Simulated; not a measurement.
# Run report: HfN2H5Cl3, molecular dynamics (part 1 of 4)

The run: molecular dynamics of HfN2H5Cl3. Method and program: RKS PBE-D4/def2-SVP.

It belongs to a series of runs on one base structure; here: dynamics from the highest image of the converged band. Figures and captions count atoms from 1; the log counts them from 0 in places.

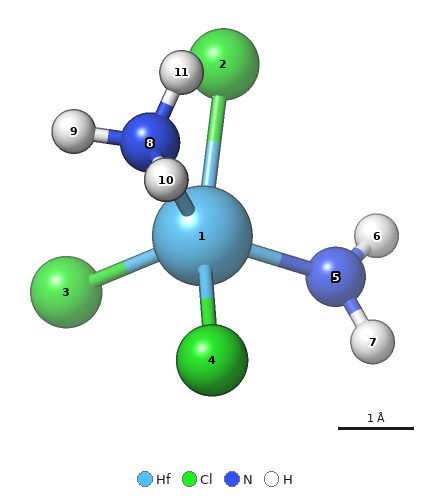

The starting structure (ball-and-stick view, seen at a tilt; atoms are numbered from 1 in the order of the input). Sticks mark near contacts. Bond lengths as drawn: Cl–Hf 2.37 to 2.42 Å, Hf–N 2.02 to 2.42 Å and H–N 1.03 Å.

**Summary**

| quantity | value |
| --- | --- |
| outcome | finished |
| mean temperature over the second half | 183 K |
| trajectory | 200 steps, 100 fs |
| ensemble | nve |
| temperature in the input | 300.0 K |
| time step | 0.5 fs |
| potential energy (last step) | −41912.4836 eV |
| mean-field energy (last step) | −41912.1580 eV |
| largest force (length of the vector) (last step) | 0.927 eV/Å |
| hardware | 4 threads of Arm Neoverse V2, 24 GiB of memory available, shared host |
| wall time | 7.1 min (CPU time 27 min) |
| peak memory | 0.22 GiB |

So short a trajectory is not equilibrated.

**Input**
```yaml
crystal:
  periodic: [false, false, false]
  atoms:
    - { symbol: Hf, position_ang: [0.540805, -0.084903, -0.044969] }
    - { symbol: Cl, position_ang: [0.722348, -0.882564, 2.234562] }
    - { symbol: Cl, position_ang: [2.575524, -0.805895, -1.026786] }
    - { symbol: Cl, position_ang: [-0.264055, 1.575677, -1.615086] }
    - { symbol: "N", position_ang: [-0.99409, -1.331381, -0.449106] }
    - { symbol: H, position_ang: [-1.262806, -2.13929, 0.122896] }
    - { symbol: H, position_ang: [-1.619108, -1.254759, -1.258633] }
    - { symbol: "N", position_ang: [0.776103, 1.971052, 1.210065] }
    - { symbol: H, position_ang: [1.765414, 2.260301, 1.257799] }
    - { symbol: H, position_ang: [0.264185, 2.75116, 0.773328] }
    - { symbol: H, position_ang: [0.464281, 1.866903, 2.186331] }
basis:
  gaussian: { orbitals: def2-SVP }
hamiltonian:
  xc: pbe
  dispersion: d4
md:
  timestep: 0.5
  n_steps: 200
  ensemble: nve
  temperature: 300.0
  initial_velocities: maxwell_boltzmann
  seed: 3576
```

Command:
```bash
dft run input.yaml --threads 4 --pin off --max-ram 5120MiB --backend cpu --events-out ev --progress --plain --runs-dir out
```

**What the program printed**
```
Engine: dft, aarch64-unknown-linux-gnu
Functional definition: PBE
  parameter kappa = 0.804
  parameter beta = 0.06672455060314922
  exchange = pbe_x(kappa = kappa, mu = beta*pi^2/3)
  correlation = pbe_c(beta = beta)
1533 factors; their error is unknown
mean field evaluation 1: about -41897.7957 eV, gradient 8.4e1 eV
mean field evaluation 2: about -41801.9082 eV, gradient 1.8e2 eV
mean field evaluation 4: about -41911.4030 eV, gradient 2.0e1 eV
mean field evaluation 8: about -41912.3583 eV, gradient 1.5e-1 eV
mean field evaluation 16: about -41912.2444 eV, gradient 1.9e-3 eV
mean field -41912.24439131 eV, -1540.2465722410 hartree, gradient 3.3e-5 eV, S^2 0.000000; 0 other end points of the search recorded, 0 dependent functions left out
the calculation of the forces begins
reference -41912.24447579 eV, -1540.2465753456 hartree; 41, 41 occupied and 98, 98 virtual orbitals, 1533 factors
md step     0: t =     0.00 fs  T =   300.0 K  F+E_penalty+E_count = -41912.57009498 eV  E_kin = 0.349002 eV  conserved = -41912.22109298 eV  (30 SCF iters)
these checks for a lower state are left out or cut short: starts, cluster_reference, orbital_swaps, neighbouring_geometries, increment
1533 factors; their error is unknown
mean field -41912.24071049 eV, -1540.2464369735 hartree, gradient 1.6e-5 eV, S^2 0.000000; 0 other end points of the search recorded, 0 dependent functions left out
the calculation of the forces begins
reference -41912.24079500 eV, -1540.2464400791 hartree; 41, 41 occupied and 98, 98 virtual orbitals, 1533 factors
md step     1: t =     0.50 fs  T =   296.8 K  F+E_penalty+E_count = -41912.56635655 eV  E_kin = 0.345308 eV  conserved = -41912.22104861 eV  (30 SCF iters, 3 dispersion substeps)
[... from here on the SCF iterations and repeated set-up lines of each step are left out, up to the last step ...]
md step     2: t =     1.00 fs  T =   288.1 K  F+E_penalty+E_count = -41912.55602431 eV  E_kin = 0.335170 eV  conserved = -41912.22085473 eV  (30 SCF iters, 3 dispersion substeps)
md step     3: t =     1.50 fs  T =   276.5 K  F+E_penalty+E_count = -41912.54224042 eV  E_kin = 0.321648 eV  conserved = -41912.22059222 eV  (30 SCF iters, 3 dispersion substeps)
md step     4: t =     2.00 fs  T =   265.4 K  F+E_penalty+E_count = -41912.52916046 eV  E_kin = 0.308779 eV  conserved = -41912.22038174 eV  (31 SCF iters, 3 dispersion substeps)
md step     5: t =     2.50 fs  T =   257.7 K  F+E_penalty+E_count = -41912.52009533 eV  E_kin = 0.299775 eV  conserved = -41912.22032060 eV  (30 SCF iters, 3 dispersion substeps)
md step     6: t =     3.00 fs  T =   254.1 K  F+E_penalty+E_count = -41912.51603355 eV  E_kin = 0.295608 eV  conserved = -41912.22042543 eV  (31 SCF iters, 3 dispersion substeps)
md step     7: t =     3.50 fs  T =   253.4 K  F+E_penalty+E_count = -41912.51537619 eV  E_kin = 0.294748 eV  conserved = -41912.22062774 eV  (31 SCF iters, 3 dispersion substeps)
md step     8: t =     4.00 fs  T =   252.8 K  F+E_penalty+E_count = -41912.51496172 eV  E_kin = 0.294140 eV  conserved = -41912.22082183 eV  (31 SCF iters, 3 dispersion substeps)
md step     9: t =     4.50 fs  T =   249.9 K  F+E_penalty+E_count = -41912.51168942 eV  E_kin = 0.290766 eV  conserved = -41912.22092299 eV  (31 SCF iters, 3 dispersion substeps)
md step    10: t =     5.00 fs  T =   243.2 K  F+E_penalty+E_count = -41912.50386002 eV  E_kin = 0.282961 eV  conserved = -41912.22089861 eV  (31 SCF iters, 3 dispersion substeps)
md step    11: t =     5.50 fs  T =   232.9 K  F+E_penalty+E_count = -41912.49173263 eV  E_kin = 0.270967 eV  conserved = -41912.22076600 eV  (31 SCF iters, 3 dispersion substeps)
md step    12: t =     6.00 fs  T =   220.7 K  F+E_penalty+E_count = -41912.47729445 eV  E_kin = 0.256721 eV  conserved = -41912.22057391 eV  (30 SCF iters, 3 dispersion substeps)
md step    13: t =     6.50 fs  T =   209.0 K  F+E_penalty+E_count = -41912.46350721 eV  E_kin = 0.243123 eV  conserved = -41912.22038434 eV  (31 SCF iters, 3 dispersion substeps)
md step    14: t =     7.00 fs  T =   200.3 K  F+E_penalty+E_count = -41912.45332019 eV  E_kin = 0.233062 eV  conserved = -41912.22025793 eV  (31 SCF iters, 3 dispersion substeps)
md step    15: t =     7.50 fs  T =   196.4 K  F+E_penalty+E_count = -41912.44870022 eV  E_kin = 0.228461 eV  conserved = -41912.22023932 eV  (31 SCF iters, 3 dispersion substeps)
md step    16: t =     8.00 fs  T =   197.3 K  F+E_penalty+E_count = -41912.44992601 eV  E_kin = 0.229585 eV  conserved = -41912.22034130 eV  (30 SCF iters, 3 dispersion substeps)
md step    17: t =     8.50 fs  T =   201.9 K  F+E_penalty+E_count = -41912.45539442 eV  E_kin = 0.234859 eV  conserved = -41912.22053502 eV  (31 SCF iters, 3 dispersion substeps)
md step    18: t =     9.00 fs  T =   207.4 K  F+E_penalty+E_count = -41912.46208681 eV  E_kin = 0.241333 eV  conserved = -41912.22075346 eV  (32 SCF iters, 3 dispersion substeps)
md step    19: t =     9.50 fs  T =   211.2 K  F+E_penalty+E_count = -41912.46662383 eV  E_kin = 0.245711 eV  conserved = -41912.22091278 eV  (51 SCF iters, 3 dispersion substeps)
md step    20: t =    10.00 fs  T =   211.1 K  F+E_penalty+E_count = -41912.46656936 eV  E_kin = 0.245624 eV  conserved = -41912.22094524 eV  (31 SCF iters, 3 dispersion substeps)
md step    21: t =    10.50 fs  T =   206.8 K  F+E_penalty+E_count = -41912.46146630 eV  E_kin = 0.240634 eV  conserved = -41912.22083250 eV  (30 SCF iters, 3 dispersion substeps)
md step    22: t =    11.00 fs  T =   199.8 K  F+E_penalty+E_count = -41912.45309400 eV  E_kin = 0.232471 eV  conserved = -41912.22062320 eV  (30 SCF iters, 3 dispersion substeps)
md step    23: t =    11.50 fs  T =   192.8 K  F+E_penalty+E_count = -41912.44469486 eV  E_kin = 0.224276 eV  conserved = -41912.22041900 eV  (31 SCF iters, 3 dispersion substeps)
md step    24: t =    12.00 fs  T =   188.3 K  F+E_penalty+E_count = -41912.43940919 eV  E_kin = 0.219084 eV  conserved = -41912.22032511 eV  (31 SCF iters, 3 dispersion substeps)
md step    25: t =    12.50 fs  T =   187.6 K  F+E_penalty+E_count = -41912.43867610 eV  E_kin = 0.218286 eV  conserved = -41912.22039005 eV  (31 SCF iters, 3 dispersion substeps)
md step    26: t =    13.00 fs  T =   189.9 K  F+E_penalty+E_count = -41912.44149807 eV  E_kin = 0.220921 eV  conserved = -41912.22057728 eV  (31 SCF iters, 3 dispersion substeps)
md step    27: t =    13.50 fs  T =   192.7 K  F+E_penalty+E_count = -41912.44498636 eV  E_kin = 0.224195 eV  conserved = -41912.22079109 eV  (31 SCF iters, 3 dispersion substeps)
md step    28: t =    14.00 fs  T =   193.3 K  F+E_penalty+E_count = -41912.44581165 eV  E_kin = 0.224878 eV  conserved = -41912.22093377 eV  (31 SCF iters, 3 dispersion substeps)
md step    29: t =    14.50 fs  T =   189.8 K  F+E_penalty+E_count = -41912.44171476 eV  E_kin = 0.220764 eV  conserved = -41912.22095081 eV  (32 SCF iters, 3 dispersion substeps)
md step    30: t =    15.00 fs  T =   181.8 K  F+E_penalty+E_count = -41912.43238020 eV  E_kin = 0.211537 eV  conserved = -41912.22084293 eV  (32 SCF iters, 3 dispersion substeps)
md step    31: t =    15.50 fs  T =   170.9 K  F+E_penalty+E_count = -41912.41945627 eV  E_kin = 0.198803 eV  conserved = -41912.22065344 eV  (32 SCF iters, 3 dispersion substeps)
md step    32: t =    16.00 fs  T =   159.4 K  F+E_penalty+E_count = -41912.40589111 eV  E_kin = 0.185443 eV  conserved = -41912.22044805 eV  (31 SCF iters, 3 dispersion substeps)
md step    33: t =    16.50 fs  T =   150.1 K  F+E_penalty+E_count = -41912.39489486 eV  E_kin = 0.174599 eV  conserved = -41912.22029565 eV  (32 SCF iters, 3 dispersion substeps)
md step    34: t =    17.00 fs  T =   144.9 K  F+E_penalty+E_count = -41912.38884621 eV  E_kin = 0.168597 eV  conserved = -41912.22024932 eV  (32 SCF iters, 3 dispersion substeps)
md step    35: t =    17.50 fs  T =   144.5 K  F+E_penalty+E_count = -41912.38845840 eV  E_kin = 0.168130 eV  conserved = -41912.22032798 eV  (32 SCF iters, 3 dispersion substeps)
md step    36: t =    18.00 fs  T =   147.8 K  F+E_penalty+E_count = -41912.39249330 eV  E_kin = 0.171988 eV  conserved = -41912.22050577 eV  (32 SCF iters, 3 dispersion substeps)
md step    37: t =    18.50 fs  T =   152.5 K  F+E_penalty+E_count = -41912.39818233 eV  E_kin = 0.177466 eV  conserved = -41912.22071651 eV  (32 SCF iters, 3 dispersion substeps)
md step    38: t =    19.00 fs  T =   155.9 K  F+E_penalty+E_count = -41912.40227172 eV  E_kin = 0.181397 eV  conserved = -41912.22087513 eV  (31 SCF iters, 3 dispersion substeps)
md step    39: t =    19.50 fs  T =   156.0 K  F+E_penalty+E_count = -41912.40235236 eV  E_kin = 0.181443 eV  conserved = -41912.22090916 eV  (31 SCF iters, 3 dispersion substeps)
md step    40: t =    20.00 fs  T =   152.3 K  F+E_penalty+E_count = -41912.39797359 eV  E_kin = 0.177182 eV  conserved = -41912.22079168 eV  (31 SCF iters, 3 dispersion substeps)
md step    41: t =    20.50 fs  T =   146.5 K  F+E_penalty+E_count = -41912.39102726 eV  E_kin = 0.170463 eV  conserved = -41912.22056389 eV  (32 SCF iters, 3 dispersion substeps)
md step    42: t =    21.00 fs  T =   141.6 K  F+E_penalty+E_count = -41912.38507454 eV  E_kin = 0.164745 eV  conserved = -41912.22032964 eV  (31 SCF iters, 3 dispersion substeps)
md step    43: t =    21.50 fs  T =   140.6 K  F+E_penalty+E_count = -41912.38373294 eV  E_kin = 0.163523 eV  conserved = -41912.22020964 eV  (31 SCF iters, 3 dispersion substeps)
md step    44: t =    22.00 fs  T =   144.9 K  F+E_penalty+E_count = -41912.38884010 eV  E_kin = 0.168568 eV  conserved = -41912.22027200 eV  (32 SCF iters, 3 dispersion substeps)
md step    45: t =    22.50 fs  T =   153.8 K  F+E_penalty+E_count = -41912.39943332 eV  E_kin = 0.178946 eV  conserved = -41912.22048704 eV  (32 SCF iters, 3 dispersion substeps)
md step    46: t =    23.00 fs  T =   164.6 K  F+E_penalty+E_count = -41912.41219926 eV  E_kin = 0.191453 eV  conserved = -41912.22074647 eV  (32 SCF iters, 3 dispersion substeps)
md step    47: t =    23.50 fs  T =   173.8 K  F+E_penalty+E_count = -41912.42311437 eV  E_kin = 0.202184 eV  conserved = -41912.22093034 eV  (32 SCF iters, 3 dispersion substeps)
md step    48: t =    24.00 fs  T =   179.1 K  F+E_penalty+E_count = -41912.42928816 eV  E_kin = 0.208319 eV  conserved = -41912.22096876 eV  (32 SCF iters, 3 dispersion substeps)
md step    49: t =    24.50 fs  T =   179.8 K  F+E_penalty+E_count = -41912.43007117 eV  E_kin = 0.209208 eV  conserved = -41912.22086274 eV  (32 SCF iters, 3 dispersion substeps)
md step    50: t =    25.00 fs  T =   177.4 K  F+E_penalty+E_count = -41912.42707720 eV  E_kin = 0.206409 eV  conserved = -41912.22066844 eV  (32 SCF iters, 3 dispersion substeps)
md step    51: t =    25.50 fs  T =   174.4 K  F+E_penalty+E_count = -41912.42332795 eV  E_kin = 0.202861 eV  conserved = -41912.22046741 eV  (32 SCF iters, 3 dispersion substeps)
md step    52: t =    26.00 fs  T =   173.3 K  F+E_penalty+E_count = -41912.42197755 eV  E_kin = 0.201641 eV  conserved = -41912.22033621 eV  (52 SCF iters, 3 dispersion substeps)
md step    53: t =    26.50 fs  T =   176.0 K  F+E_penalty+E_count = -41912.42509450 eV  E_kin = 0.204771 eV  conserved = -41912.22032378 eV  (31 SCF iters, 3 dispersion substeps)
md step    54: t =    27.00 fs  T =   182.6 K  F+E_penalty+E_count = -41912.43288582 eV  E_kin = 0.212450 eV  conserved = -41912.22043550 eV  (30 SCF iters, 3 dispersion substeps)
md step    55: t =    27.50 fs  T =   191.7 K  F+E_penalty+E_count = -41912.44360644 eV  E_kin = 0.222974 eV  conserved = -41912.22063267 eV  (30 SCF iters, 3 dispersion substeps)
md step    56: t =    28.00 fs  T =   200.6 K  F+E_penalty+E_count = -41912.45416962 eV  E_kin = 0.233324 eV  conserved = -41912.22084530 eV  (30 SCF iters, 3 dispersion substeps)
md step    57: t =    28.50 fs  T =   206.5 K  F+E_penalty+E_count = -41912.46124847 eV  E_kin = 0.240253 eV  conserved = -41912.22099574 eV  (32 SCF iters, 3 dispersion substeps)
md step    58: t =    29.00 fs  T =   207.6 K  F+E_penalty+E_count = -41912.46249798 eV  E_kin = 0.241474 eV  conserved = -41912.22102446 eV  (31 SCF iters, 3 dispersion substeps)
md step    59: t =    29.50 fs  T =   203.4 K  F+E_penalty+E_count = -41912.45748225 eV  E_kin = 0.236569 eV  conserved = -41912.22091358 eV  (31 SCF iters, 3 dispersion substeps)
md step    60: t =    30.00 fs  T =   195.3 K  F+E_penalty+E_count = -41912.44793413 eV  E_kin = 0.227232 eV  conserved = -41912.22070198 eV  (31 SCF iters, 3 dispersion substeps)
md step    61: t =    30.50 fs  T =   186.2 K  F+E_penalty+E_count = -41912.43712998 eV  E_kin = 0.216651 eV  conserved = -41912.22047932 eV  (31 SCF iters, 3 dispersion substeps)
md step    62: t =    31.00 fs  T =   178.9 K  F+E_penalty+E_count = -41912.42849887 eV  E_kin = 0.208150 eV  conserved = -41912.22034885 eV  (31 SCF iters, 3 dispersion substeps)
md step    63: t =    31.50 fs  T =   175.1 K  F+E_penalty+E_count = -41912.42404753 eV  E_kin = 0.203676 eV  conserved = -41912.22037134 eV  (31 SCF iters, 3 dispersion substeps)
md step    64: t =    32.00 fs  T =   174.4 K  F+E_penalty+E_count = -41912.42344510 eV  E_kin = 0.202919 eV  conserved = -41912.22052633 eV  (31 SCF iters, 3 dispersion substeps)
md step    65: t =    32.50 fs  T =   175.0 K  F+E_penalty+E_count = -41912.42432692 eV  E_kin = 0.203602 eV  conserved = -41912.22072521 eV  (32 SCF iters, 3 dispersion substeps)
md step    66: t =    33.00 fs  T =   174.3 K  F+E_penalty+E_count = -41912.42362851 eV  E_kin = 0.202763 eV  conserved = -41912.22086584 eV  (32 SCF iters, 3 dispersion substeps)
md step    67: t =    33.50 fs  T =   170.4 K  F+E_penalty+E_count = -41912.41914951 eV  E_kin = 0.198264 eV  conserved = -41912.22088547 eV  (32 SCF iters, 3 dispersion substeps)
md step    68: t =    34.00 fs  T =   163.1 K  F+E_penalty+E_count = -41912.41054245 eV  E_kin = 0.189761 eV  conserved = -41912.22078153 eV  (32 SCF iters, 3 dispersion substeps)
md step    69: t =    34.50 fs  T =   153.7 K  F+E_penalty+E_count = -41912.39938648 eV  E_kin = 0.178787 eV  conserved = -41912.22059964 eV  (32 SCF iters, 3 dispersion substeps)
md step    70: t =    35.00 fs  T =   144.5 K  F+E_penalty+E_count = -41912.38849578 eV  E_kin = 0.168087 eV  conserved = -41912.22040917 eV  (32 SCF iters, 3 dispersion substeps)
md step    71: t =    35.50 fs  T =   138.0 K  F+E_penalty+E_count = -41912.38084421 eV  E_kin = 0.160568 eV  conserved = -41912.22027629 eV  (31 SCF iters, 3 dispersion substeps)
md step    72: t =    36.00 fs  T =   136.0 K  F+E_penalty+E_count = -41912.37851701 eV  E_kin = 0.158272 eV  conserved = -41912.22024494 eV  (32 SCF iters, 3 dispersion substeps)
md step    73: t =    36.50 fs  T =   139.0 K  F+E_penalty+E_count = -41912.38201255 eV  E_kin = 0.161688 eV  conserved = -41912.22032411 eV  (32 SCF iters, 3 dispersion substeps)
md step    74: t =    37.00 fs  T =   145.8 K  F+E_penalty+E_count = -41912.39009583 eV  E_kin = 0.169609 eV  conserved = -41912.22048649 eV  (31 SCF iters, 3 dispersion substeps)
md step    75: t =    37.50 fs  T =   154.3 K  F+E_penalty+E_count = -41912.40022907 eV  E_kin = 0.179551 eV  conserved = -41912.22067771 eV  (32 SCF iters, 3 dispersion substeps)
md step    76: t =    38.00 fs  T =   162.1 K  F+E_penalty+E_count = -41912.40942985 eV  E_kin = 0.188596 eV  conserved = -41912.22083352 eV  (31 SCF iters, 3 dispersion substeps)
md step    77: t =    38.50 fs  T =   167.1 K  F+E_penalty+E_count = -41912.41528494 eV  E_kin = 0.194386 eV  conserved = -41912.22089899 eV  (31 SCF iters, 3 dispersion substeps)
md step    78: t =    39.00 fs  T =   168.4 K  F+E_penalty+E_count = -41912.41680726 eV  E_kin = 0.195960 eV  conserved = -41912.22084739 eV  (31 SCF iters, 3 dispersion substeps)
md step    79: t =    39.50 fs  T =   166.9 K  F+E_penalty+E_count = -41912.41483447 eV  E_kin = 0.194139 eV  conserved = -41912.22069593 eV  (30 SCF iters, 3 dispersion substeps)
md step    80: t =    40.00 fs  T =   164.4 K  F+E_penalty+E_count = -41912.41173272 eV  E_kin = 0.191223 eV  conserved = -41912.22050941 eV  (32 SCF iters, 3 dispersion substeps)
md step    81: t =    40.50 fs  T =   163.3 K  F+E_penalty+E_count = -41912.41037206 eV  E_kin = 0.189992 eV  conserved = -41912.22038017 eV  (31 SCF iters, 3 dispersion substeps)
md step    82: t =    41.00 fs  T =   165.3 K  F+E_penalty+E_count = -41912.41271450 eV  E_kin = 0.192334 eV  conserved = -41912.22038086 eV  (30 SCF iters, 3 dispersion substeps)
md step    83: t =    41.50 fs  T =   170.4 K  F+E_penalty+E_count = -41912.41872647 eV  E_kin = 0.198209 eV  conserved = -41912.22051790 eV  (31 SCF iters, 3 dispersion substeps)
md step    84: t =    42.00 fs  T =   176.7 K  F+E_penalty+E_count = -41912.42629543 eV  E_kin = 0.205572 eV  conserved = -41912.22072355 eV  (31 SCF iters, 3 dispersion substeps)
md step    85: t =    42.50 fs  T =   181.7 K  F+E_penalty+E_count = -41912.43225822 eV  E_kin = 0.211362 eV  conserved = -41912.22089652 eV  (31 SCF iters, 3 dispersion substeps)
md step    86: t =    43.00 fs  T =   183.1 K  F+E_penalty+E_count = -41912.43394423 eV  E_kin = 0.212986 eV  conserved = -41912.22095835 eV  (51 SCF iters, 3 dispersion substeps)
md step    87: t =    43.50 fs  T =   180.1 K  F+E_penalty+E_count = -41912.43038965 eV  E_kin = 0.209503 eV  conserved = -41912.22088707 eV  (30 SCF iters, 3 dispersion substeps)
md step    88: t =    44.00 fs  T =   173.6 K  F+E_penalty+E_count = -41912.42270065 eV  E_kin = 0.201985 eV  conserved = -41912.22071564 eV  (30 SCF iters, 3 dispersion substeps)
md step    89: t =    44.50 fs  T =   165.9 K  F+E_penalty+E_count = -41912.41355645 eV  E_kin = 0.193046 eV  conserved = -41912.22051069 eV  (30 SCF iters, 3 dispersion substeps)
md step    90: t =    45.00 fs  T =   159.7 K  F+E_penalty+E_count = -41912.40617163 eV  E_kin = 0.185826 eV  conserved = -41912.22034594 eV  (32 SCF iters, 3 dispersion substeps)
md step    91: t =    45.50 fs  T =   157.2 K  F+E_penalty+E_count = -41912.40313320 eV  E_kin = 0.182854 eV  conserved = -41912.22027884 eV  (31 SCF iters, 3 dispersion substeps)
md step    92: t =    46.00 fs  T =   159.2 K  F+E_penalty+E_count = -41912.40549389 eV  E_kin = 0.185161 eV  conserved = -41912.22033253 eV  (32 SCF iters, 3 dispersion substeps)
md step    93: t =    46.50 fs  T =   165.0 K  F+E_penalty+E_count = -41912.41241163 eV  E_kin = 0.191924 eV  conserved = -41912.22048714 eV  (32 SCF iters, 3 dispersion substeps)
md step    94: t =    47.00 fs  T =   172.6 K  F+E_penalty+E_count = -41912.42146481 eV  E_kin = 0.200778 eV  conserved = -41912.22068644 eV  (32 SCF iters, 3 dispersion substeps)
md step    95: t =    47.50 fs  T =   179.4 K  F+E_penalty+E_count = -41912.42954874 eV  E_kin = 0.208694 eV  conserved = -41912.22085520 eV  (31 SCF iters, 3 dispersion substeps)
md step    96: t =    48.00 fs  T =   183.2 K  F+E_penalty+E_count = -41912.43406548 eV  E_kin = 0.213142 eV  conserved = -41912.22092396 eV  (31 SCF iters, 3 dispersion substeps)
```
